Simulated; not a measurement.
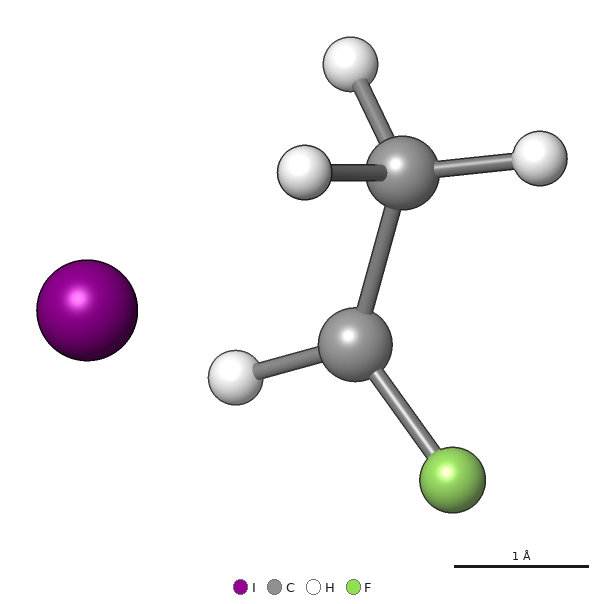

The structure as it stands in the input.

Input file:

```yaml
crystal:
  periodic: [false, false, false]
  atoms:
    - {symbol: I, position_ang: [-2.647179, 0.450989, -0.035222]}
    - {symbol: C, position_ang: [0.263553, -0.762655, -0.304069]}
    - {symbol: H, position_ang: [-0.032256, -0.968054, -1.338524]}
    - {symbol: F, position_ang: [0.249865, -1.795273, 0.461605]}
    - {symbol: C, position_ang: [0.604188, 0.501159, 0.206357]}
    - {symbol: H, position_ang: [1.003468, 1.200744, -0.536965]}
    - {symbol: H, position_ang: [1.095502, 0.496484, 1.185196]}
    - {symbol: H, position_ang: [-0.537141, 0.876605, 0.361624]}
basis:
  gaussian: {orbitals: def2-TZVP}
hamiltonian: {xc: pbe0, dispersion: d4}
saddle:
  f_tol: 0.01
  max_steps: 50
  order_check: false
  mode_guess:
    - [0.0848, 0.4013, 0.1848]
    - [0.4935, -0.0436, -0.0417]
    - [0.0501, 0.0240, 0.0454]
    - [-0.0429, -0.0092, 0.0348]
    - [0.1810, -0.1958, -0.0993]
    - [-0.1287, 0.0712, 0.0032]
    - [-0.0783, 0.0538, 0.0324]
    - [-0.5595, -0.3017, -0.1595]
```

Result (its end):

```
mean field -12952.18480401 eV, -475.9840122413 hartree, gradient 8.9e-6 eV, S^2 0.000000; 1 other end points of the search recorded, 0 dependent functions left out
the calculation of the forces begins
reference -12952.18482970 eV, -475.9840131852 hartree; 25, 25 occupied and 142, 142 virtual orbitals, 1110 factors
saddle step   8: F+E_penalty+E_count = -12952.30724961 eV  max|allowed force component| = 2.574e-4 eV/Å  curvature = -10.5113 eV/Å² (error put at 0.0144; -10.5255 at half of saddle.amplitude)  mode residual = 1.46e-1 eV/Å²  Δτ_max = 0.0020 Å  (1 rotations, 7 force calls, 196 SCF iters)  cluster: 3 rotations left out, max|force component along them| = 1.381e-7 eV/Å
Total energy: -12952.30727529 eV, -475.9885129777 hartree
Atom 0 at    -2.641983     0.448808    -0.045523 Å, force    -0.000186     0.000063     0.000006 eV/Å
Atom 1 at     0.263944    -0.756126    -0.304262 Å, force     0.000141    -0.000257    -0.000123 eV/Å
Atom 2 at    -0.044628    -0.957983    -1.324526 Å, force    -0.000028     0.000091     0.000074 eV/Å
Atom 3 at     0.255171    -1.792650     0.460403 Å, force     0.000039     0.000063     0.000011 eV/Å
Atom 4 at     0.607044     0.498588     0.208145 Å, force    -0.000026     0.000034    -0.000066 eV/Å
Atom 5 at     0.997177     1.193617    -0.531690 Å, force     0.000026    -0.000023     0.000027 eV/Å
Atom 6 at     1.096612     0.495997     1.177462 Å, force    -0.000041     0.000042     0.000049 eV/Å
Atom 7 at    -0.533337     0.869748     0.359994 Å, force     0.000073    -0.000013     0.000022 eV/Å
Dipole moment:     1.328648    -0.212791    -0.162170 e Å
```

Cost: the calculation behind this (8 atoms in its input) took 54 s of wall time on 4 threads (processor not recorded). The program was a development build.
